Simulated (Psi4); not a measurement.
# A workflow on BH2OF (SMILES OBF)

We compute a geometry optimisation (CAM-B3LYP-D3(BJ)/aug-cc-pVDZ), then vibrational wavenumbers of BH2OF. 

Program for the calculation: Psi4 1.11.

## (1) The structure to begin with

The species is BH2OF (5 atoms), meant as a singlet with charge 0. As SMILES, `OBF`. All atoms were displaced at random from a relaxed shape. The run starts from this shape.

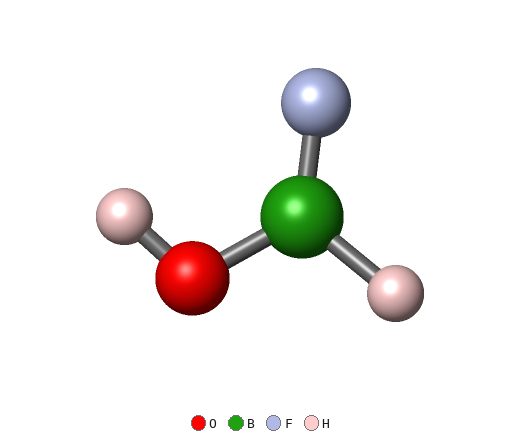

Viewed from a chosen angle; oxygen red, boron green, fluorine light blue, hydrogen pink.

## (2) A geometry optimisation at CAM-B3LYP-D3(BJ)/aug-cc-pVDZ (density fitting) (run 1)

The input, calc.dat:

```
memory 1.6 GB

molecule system {
  0 1
  O     -0.952413     0.130906     0.192892
  B      0.347238    -0.124968     0.120182
  F      0.997946    -0.249764    -0.892645
  H     -1.312220     0.123322    -0.707487
  H      0.902200     0.064344     1.280955
  units angstrom
}

set basis aug-cc-pVDZ
set geom_maxiter 60

e_tot, wfn = optimize("cam-b3lyp-d3(bj)", return_wfn=True)
print_variables()
```

Launch:

```sh
$ psi4 calc.dat calc.out -n 1
```

calc.out:

```text
Psi4 1.11 release

gradient() will perform analytic gradient computation.

   => Loading Basis Set <=

    Name: AUG-CC-PVDZ
    Role: ORBITAL
    Keyword: BASIS

   => CAM-B3LYP-D3(BJ): Empirical Dispersion <=

        s6 =       1.000000
        s8 =       2.067400
        a1 =       0.370800
        a2 =       5.474300

         ---------------------------------------------------------
                                   SCF
                              RKS Reference
                        1 Threads,   1525 MiB Core
         ---------------------------------------------------------

  ==> Geometry <==

    Molecular point group: c1
    Full point group: C1

    Geometry (in Angstrom), charge = 0, multiplicity = 1:

       Center              X                  Y                   Z               Mass
    ------------   -----------------  -----------------  -----------------  -----------------
         O           -1.101007193490     0.210833140186     0.442223389458    15.994914619570
         B            0.198643806510    -0.045040859814     0.369513389458    11.009305360000
         F            0.849351806510    -0.169836859814    -0.643313610542    18.998403162730
         H           -1.460814193490     0.203249140186    -0.458155610542     1.007825032230
         H            0.753605806510     0.144271140186     1.530286389458     1.007825032230

  Running in c1 symmetry.

  Rotational constants: A =      2.44036  B =      0.36810  C =      0.32037 [cm^-1]
  Rotational constants: A =  73160.10247  B =  11035.40342  C =   9604.49596 [MHz]
  Nuclear repulsion =   66.613578184126183

  Charge       = 0
  Multiplicity = 1
  Electrons    = 24
  Nalpha       = 12
  Nbeta        = 12

  ==> Algorithm <==

  SCF Algorithm Type is DF.
  DIIS enabled.
  MOM disabled.
  Fractional occupation disabled.
  Guess Type is SAD.
  Energy threshold   = 1.00e-08
  Density threshold  = 1.00e-08
  Integral threshold = 1.00e-12

  ==> Primary Basis <==

  Basis Set: AUG-CC-PVDZ
    Blend: AUG-CC-PVDZ
    Number of shells: 37
    Number of basis functions: 87
    Number of Cartesian functions: 93
    Spherical Harmonics?: true
    Max angular momentum: 2

  ==> DFT Potential <==

   => LibXC <=

    Version 7.1.2

   => Composite Functional: CAM-B3LYP-D3BJ2B <=

    CAM-B3LYP-d3bj2b Hyb-GGA Exchange-Correlation Functional

    Deriv               =              1
    GGA                 =           TRUE
    Meta                =          FALSE

    Exchange Hybrid     =           TRUE
    MP2 Hybrid          =          FALSE

   => Exchange Functionals <=

    0.3500         Becke 88 [omega = 0.3300]
    0.4600   Short-range recipe for B88 functional - erf [omega = 0.3300]

   => Exact (HF) Exchange <=

    0.4600            HF,LR [omega = 0.3300]
    0.1900               HF

   => Correlation Functionals <=

    0.1900   Vosko, Wilk & Nusair (VWN5)
    0.8100   Lee, Yang & Parr

   => LibXC Density Thresholds  <==

    XC_HYB_GGA_XC_CAM_B3LYP:  1.00E-14

   => Molecular Quadrature <=

    Radial Scheme          =       TREUTLER
    Pruning Scheme         =           NONE
    Nuclear Scheme         =       TREUTLER

    Blocking Scheme        =         OCTREE
    BS radius alpha        =              1
    Pruning alpha          =              1
    Radial Points          =             75
    Spherical Points       =            302
    Total Points           =         110161
    Total Blocks           =            890
    Max Points             =            256
    Max Functions          =             87
    Weights Tolerance      =       1.00E-15

   => Loading Basis Set <=

    Name: (AUG-CC-PVDZ AUX)
    Role: JKFIT
    Keyword: DF_BASIS_SCF

  ==> Integral Setup <==

  DFHelper Memory: AOs need 0.056 GiB; user supplied 0.851 GiB.
  SCF_SUBTYPE=INCORE selected. In-core MEM_DF algorithm will be used.
  Using in-core AOs.

  ==> MemDFJK: Density-Fitted J/K Matrices <==

    J tasked:                   Yes
    K tasked:                   Yes
    wK tasked:                  Yes
    Omega:                3.300E-01
    Memory [MiB]:               871
    Algorithm:                 Core
    Schwarz Cutoff:           1E-12
    Mask sparsity (%):       0.0000
    Fitting Condition:        1E-10

   => Auxiliary Basis Set <=

  Basis Set: (AUG-CC-PVDZ AUX)
    Blend: AUG-CC-PVDZ-JKFIT
    Number of shells: 108
    Number of basis functions: 322
    Number of Cartesian functions: 373
    Spherical Harmonics?: true
    Max angular momentum: 3

  Cached 100.0% of DFT collocation blocks in 0.267 [GiB].

  Minimum eigenvalue in the overlap matrix is 2.8430481115E-04.
  Reciprocal condition number of the overlap matrix is 3.7535198675E-05.
    Using symmetric orthogonalization.

  ==> Pre-Iterations <==

  SCF Guess: Superposition of Atomic Densities via on-the-fly atomic UHF (no occupation information).

   -------------------------
    Irrep   Nso     Nmo
   -------------------------
     A         87      87
   -------------------------
    Total      87      87
   -------------------------

  ==> Iterations <==

                           Total Energy        Delta E     RMS |[F,P]|

[... 2 lines left out ...]
   @DF-RKS iter   2:  -200.90795299846562    8.35154e-02   9.75160e-03 DIIS/ADIIS
[... 3 lines left out ...]
   @DF-RKS iter   6:  -201.16366595823965   -1.52772e-05   8.28462e-06 DIIS
[... 3 lines left out ...]
   @DF-RKS iter  10:  -201.16366626956997   -2.17142e-11   8.74057e-09 DIIS
[... 35 lines left out ...]
    Nuclear Repulsion Energy =             66.6135781841261831
[... 3 lines left out ...]
    Empirical Dispersion Energy =          -0.0010880305188117
[... 17 lines left out ...]
 Dipole Y            :         -0.6190287            0.5299725           -0.0890562
[... 125 lines left out ...]
	Measures of convergence in internal coordinates in au.
[... 145 lines left out ...]
                           Total Energy        Delta E     RMS |[F,P]|
[... 4 lines left out ...]
   @DF-RKS iter   3:  -201.18452797626995   -4.26434e-04   1.36597e-04 DIIS/ADIIS
[... 3 lines left out ...]
   @DF-RKS iter   7:  -201.18457837400487   -1.34829e-08   2.25131e-07 DIIS
[... 3 lines left out ...]
  Energy and wave function converged.
[... 17 lines left out ...]
    One-Electron Energy =                -405.3220866927509292
[... 3 lines left out ...]
    VV10 Nonlocal Energy =                  0.0000000000000000
[... 17 lines left out ...]
 Dipole Z            :         -1.5984668            1.2074685           -0.3909982
[... 97 lines left out ...]
	   Step    Total Energy     Delta E     Max Force     RMS Force      Max Disp      RMS Disp
[... 111 lines left out ...]
   @DF-RKS iter   0:  -201.17690159608298   -2.01177e+02   4.53228e-03
[... 3 lines left out ...]
   @DF-RKS iter   4:  -201.18455803612306   -5.17642e-05   2.31917e-05 DIIS
[... 3 lines left out ...]
   @DF-RKS iter   8:  -201.18456027299234   -7.44365e-10   5.41347e-08 DIIS
[... 9 lines left out ...]
    Final Occupation by Irrep:
[... 11 lines left out ...]
    Two-Electron Energy =                 155.5201832243424178
[... 3 lines left out ...]
    Total Energy =                       -201.1845602730257099
[... 59 lines left out ...]
    Weights Tolerance      =       1.00E-15
[... 56 lines left out ...]
	  Convergence Criteria     1.00e-06 *    3.00e-04 *             o    1.20e-03 *             o
[... 92 lines left out ...]
   @DF-RKS iter   1:  -201.19004202406691   -2.19140e-02   2.55133e-04 DIIS/ADIIS
[... 3 lines left out ...]
   @DF-RKS iter   5:  -201.19047160427735   -1.00630e-06   4.03802e-06 DIIS
[... 3 lines left out ...]
   @DF-RKS iter   9:  -201.19047166271852   -2.88196e-11   1.04445e-08 DIIS
[... 14 lines left out ...]
  @DF-RKS Final Energy:  -201.19047166271912
[... 6 lines left out ...]
    DFT Exchange-Correlation Energy =     -17.5585588360957452
[... 17 lines left out ...]
 Dipole X            :          1.3993113           -1.7137478           -0.3144365
[... 92 lines left out ...]
	                                 ==> Convergence Check <==
[... 78 lines left out ...]
    Weights Tolerance      =       1.00E-15
[... 23 lines left out ...]
   @DF-RKS iter   2:  -201.19062083199887   -1.56107e-05   3.47223e-05 DIIS
[... 3 lines left out ...]
   @DF-RKS iter   6:  -201.19062456273767   -1.08179e-09   6.16219e-08 DIIS
[... 3 lines left out ...]
  Energy and wave function converged.
[... 17 lines left out ...]
    One-Electron Energy =                -403.8665680945378540
[... 3 lines left out ...]
    VV10 Nonlocal Energy =                  0.0000000000000000
[... 17 lines left out ...]
 Dipole Z            :         -1.3737802            1.1498739           -0.2239063
[... 97 lines left out ...]
	   Step    Total Energy     Delta E     Max Force     RMS Force      Max Disp      RMS Disp
[... 93 lines left out ...]
   @DF-RKS iter   0:  -201.18936557043028   -2.01189e+02   6.45008e-05
[... 3 lines left out ...]
   @DF-RKS iter   4:  -201.19062882056858   -1.90208e-08   5.24036e-07 DIIS
[... 3 lines left out ...]
  Energy and wave function converged.
[... 35 lines left out ...]
    One-Electron Energy =                -403.9178032991575265
[... 3 lines left out ...]
    VV10 Nonlocal Energy =                  0.0000000000000000
[... 17 lines left out ...]
 Dipole Z            :         -1.3759276            1.1511615           -0.2247662
[... 29 lines left out ...]
    Radial Scheme          =       TREUTLER
    Pruning Scheme         =           NONE
    Nuclear Scheme         =       TREUTLER

    Blocking Scheme        =         OCTREE
    BS radius alpha        =              1
    Pruning alpha          =              1
    Radial Points          =             75
    Spherical Points       =            302
    Total Points           =         110179
    Total Blocks           =            883
    Max Points             =            255
    Max Functions          =             87
    Weights Tolerance      =       1.00E-15

  -Total Gradient:
     Atom            X                  Y                   Z
    ------   -----------------  -----------------  -----------------
       1        0.000196014664    -0.000023973491    -0.000113617154
       2        0.000051688668    -0.000108028624     0.000019105565
       3        0.000051791241     0.000016753330    -0.000049499204
       4        0.000052601782     0.000002279303    -0.000016823021
       5        0.000021079582     0.000042327465     0.000014449903

	total time  =          1 seconds =       0.02 minutes

    			-----------------------------------------

    			 OPTKING 3.0: for geometry optimizations

    			        with contributions from

    			-----------------------------------------

	                            ===> Fragment 1 <==

	 Z (Atomic Numbers)          Masses                          Geom
	       8.000000            15.994915         -2.14317179  0.40728037  0.78564256
	       5.000000            11.009305          0.37519850  0.05779218  0.88103103
	       9.000000            18.998403          1.65730022 -0.39958288 -1.27438308
	       1.000000             1.007825         -2.81677706  0.28942648 -0.90729245
	       1.000000             1.007825          1.49027413  0.14792133  2.83760607

	 - Coordinate -           - BOHR/RAD -       - ANG/DEG -
	 R(1,2)           =         2.544294           1.346382
	 R(1,4)           =         1.825832           0.966189
	 R(2,3)           =         2.549272           1.349017
[... 6 lines of this table left out ...]
	 D(4,1,2,5)       =         3.140450         179.934517

	        --- Internal Coordinate Step in ANG or DEG, aJ/ANG or AJ/DEG ---
	-------------------------------------------------------------------------------
	           Coordinate      Previous         Force          Change          New
	           ----------      --------        ------          ------        ------
	               R(1,2)       1.34638        0.00072        0.00007       1.34645
	               R(1,4)       0.96619        0.00016        0.00003       0.96622
	               R(2,3)       1.34902       -0.00005       -0.00002       1.34900
[... 6 lines of this table left out ...]
	           D(4,1,2,5)     179.93452        0.00001        0.04949     179.98400
	-------------------------------------------------------------------------------

	                                 ==> Convergence Check <==

	Measures of convergence in internal coordinates in au.

	Criteria marked as inactive (o), active & met (*), and active & unmet ( ).

	----------------------------------------------------------------------------------------------
	   Step    Total Energy     Delta E     Max Force     RMS Force      Max Disp      RMS Disp
	----------------------------------------------------------------------------------------------
	  Convergence Criteria     1.00e-06 *    3.00e-04 *             o    1.20e-03 *             o
	----------------------------------------------------------------------------------------------
	     6    -201.19062882   -4.26e-06      8.76e-05 *    6.05e-05 o    8.64e-04 *    3.69e-04 o  ~
	----------------------------------------------------------------------------------------------

Next Geometry in Ang
	Fragment 1 (Ang)

	    O  -1.1343164314   0.2156899352   0.4158251113
	    B   0.1984436831   0.0309007356   0.4662141339
	    F   0.8770027058  -0.2114685294  -0.6742285599
	    H  -1.4904122534   0.1529384715  -0.4801824635
	    H   0.7887615108   0.0780295230   1.5014409478

    Final optimized geometry and variables:
    Molecular point group: c1
    Full point group: C1

    Geometry (in Angstrom), charge = 0, multiplicity = 1:

    O           -1.134117667865     0.215523490653     0.415744136761
    B            0.198546497279     0.030582307166     0.466221542303
    F            0.877005506690    -0.211450153423    -0.674374486148
    H           -1.490574225849     0.153157897015    -0.480118487411
    H            0.788619104613     0.078276594472     1.501596464115

  Variable Map:
  ----------------------------------------------------------------------------
  "CAM-B3LYP-D3(BJ) DISPERSION CORRECTION ENERGY" =>      -0.001079227243
  "CURRENT ENERGY"                                =>    -201.190628821609
  "CURRENT REFERENCE ENERGY"                      =>    -201.190628821609
  "DD SOLVATION ENERGY"                           =>       0.000000000000
  "DFT FUNCTIONAL TOTAL ENERGY"                   =>    -201.189549594366
  "DFT TOTAL ENERGY"                              =>    -201.190628821609
  "DFT VV10 ENERGY"                               =>       0.000000000000
  "DFT XC ENERGY"                                 =>     -17.564373398121
  "DISPERSION CORRECTION ENERGY"                  =>      -0.001079227243
  "GRID ELECTRONS ALPHA"                          =>      12.000006217636
  "GRID ELECTRONS BETA"                           =>      12.000006217636
  "GRID ELECTRONS TOTAL"                          =>      24.000012435272
  "NUCLEAR REPULSION ENERGY"                      =>      63.948312770490
  "ONE-ELECTRON ENERGY"                           =>    -403.917803299158
  "OPTIMIZATION ITERATIONS"                       =>       6.000000000000
  "PCM POLARIZATION ENERGY"                       =>       0.000000000000
  "PE ENERGY"                                     =>       0.000000000000
  "SCF ITERATION ENERGY"                          =>    -201.190628821609
  "SCF ITERATIONS"                                =>       7.000000000000
  "SCF TOTAL ENERGY"                              =>    -201.190628821609
  "TWO-ELECTRON ENERGY"                           =>     156.344314332422
  "XC GRID RADIAL POINTS"                         =>      75.000000000000
  "XC GRID SPHERICAL POINTS"                      =>     302.000000000000
  "XC GRID TOTAL POINTS"                          =>  110179.000000000000

  Array Variable Map:
  ----------------------------------------------------------------------------
  "-D GRADIENT"                                   =>      -0.000009698542 ... 0.000003171733 5 by 3
  "CAM-B3LYP-D3(BJ) DISPERSION CORRECTION GRADIENT" =>      -0.000009698542 ... 0.000003171733 5 by 3
  "CURRENT DIPOLE"                                =>      -0.305775187593 ... -0.224766177963 1 by 3
  "CURRENT GRADIENT"                              =>       0.000196014664 ... 0.000014449903 5 by 3
  "DFT TOTAL GRADIENT"                            =>       0.000196014664 ... 0.000014449903 5 by 3
  "DISPERSION CORRECTION GRADIENT"                =>      -0.000009698542 ... 0.000003171733 5 by 3
  "SCF DIPOLE"                                    =>      -0.305775187593 ... -0.224766177963 1 by 3
  "SCF TOTAL ENERGIES"                            =>    -201.189365570430 ... -201.190628821609 1 by 8
  "SCF TOTAL GRADIENT"                            =>       0.000196014664 ... 0.000014449903 5 by 3

    Psi4 run time: 0:00:26.60

[set-up sections that repeat, and orbital energies of the middle runs, are left out above]
```

On the terminal:

```text
Optimizer: Optimization complete!
```

Run time: 28 s. Hardware: 1 thread of AMD EPYC 9R14 (Zen 4), shared host; peak memory 0.6 GiB.

The path in brief:

```tsv
step	energy from the first frame kept (eV)	largest force (eV/Å)
0	0.0000	9.4446
1	-0.5690	3.6491
2	-0.5686	3.0994
3	-0.7294	0.3926
4	-0.7336	0.0962
5	-0.7337	0.0117
```

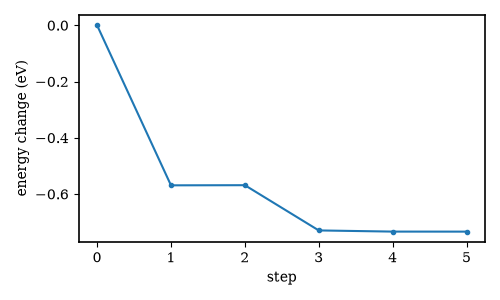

Energy along the run.

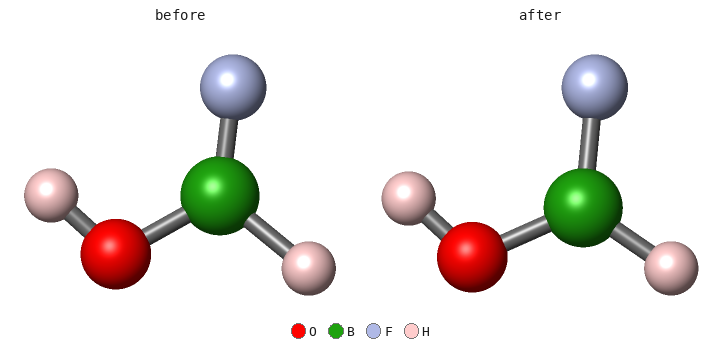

Before and after, at one scale.

After the run. Bond lengths: O1–B2 1.346 Å, B2–F3 1.349 Å, O1–H4 0.966 Å, B2–H5 1.193 Å. Angles: O1–B2–F3 119.4°, O1–B2–H5 121.1°, F3–B2–H5 119.5°, B2–O1–H4 113.0°.

## (3) The harmonic vibrations at CAM-B3LYP-D3(BJ)/aug-cc-pVDZ (density fitting) (run 2)

The input, bfh2o.inp:

```
memory 1.6 GB

molecule system {
  0 1
  O     -0.985523     0.135596     0.166413
  B      0.347141    -0.049345     0.216890
  F      1.025600    -0.291377    -0.923706
  H     -1.341980     0.073231    -0.729450
  H      0.937213    -0.001651     1.252265
  symmetry c1
}

set globals {
  basis                      aug-cc-pVDZ
  reference                  rks
  t                          298.15
  rotational_symmetry_number 1
}

result, w = frequencies("cam-b3lyp-d3bj2b", return_wfn=True)
```

Launch:

```sh
$ psi4 bfh2o.inp bfh2o.out -n 1
```

bfh2o.out (excerpt; [...] marks lines left out):

```text
[...]
  Running in c1 symmetry.
[...]
  Nuclear repulsion =   63.948315929083883
[...]
  Multiplicity = 1
[...]
  Nalpha       = 12
  Nbeta        = 12
[...]
    Number of basis functions: 87
[...]
   @DF-RKS iter   1:  -201.03010471894510   -6.09112e-01   7.68195e-03 ADIIS/DIIS
[...]
   @DF-RKS iter  10:  -201.19062487709624   -1.09992e-11   8.59709e-09 DIIS
[...]
  @DF-RKS Final Energy:  -201.19062487709624
   => Energetics <=
    Nuclear Repulsion Energy =             63.9624475329902253
    One-Electron Energy =                -403.9440458627254884
    Two-Electron Energy =                 156.3574283268274030
    DFT Exchange-Correlation Energy =     -17.5653756184148726
    Empirical Dispersion Energy =          -0.0010792557735130
    VV10 Nonlocal Energy =                  0.0000000000000000
    Total Energy =                       -201.1906248770962407
[...]
  -Total Gradient:
     Atom            X                  Y                   Z
    ------   -----------------  -----------------  -----------------
       1       -0.000440879714    -0.000122912462    -0.001702937268
       2        0.000354958740    -0.000091711649     0.000669969594
       3        0.000081902845     0.000029867204     0.000017054575
       4        0.000687794894     0.000109567206     0.001572549646
       5       -0.000310644326     0.000004957690    -0.000703175172
[...]
  ==> Harmonic Vibrational Analysis <==
[...]
  Freq [cm^-1]                 482.2453            638.8338            929.4149
[...]
  IR activ [km/mol]            43.5705             149.9626            29.3830
[...]
  Freq [cm^-1]                 992.4548           1066.8751           1200.6173
[...]
  IR activ [km/mol]            55.3947             12.6197             105.9337
[...]
  Freq [cm^-1]                1405.8705           2713.8924           3838.6443
[...]
  IR activ [km/mol]            424.8258            93.9132             79.3002
[...]
  Total E_0, Enthalpy at 0 [K]                                                         -201.16040016 [Eh]
[...]
  Total H, Enthalpy at  298.15 [K]                                                     -201.15610741 [Eh]
[...]
  Total G, Gibbs energy at  298.15 [K]                                                 -201.18485584 [Eh]
[...]
```

The script printed:

```text
Warning: used thermodynamics relations inappropriate for low-frequency modes: ['482.2453']
```

Run time: 1.9 min. Hardware: 1 thread of AMD EPYC 9R14 (Zen 4), shared host; peak memory 0.59 GiB.

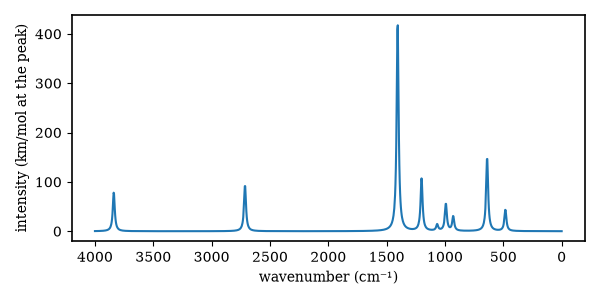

Harmonic infrared spectrum, unscaled, lines broadened by 10 cm⁻¹.

(Part 1 of 2 ends here.)
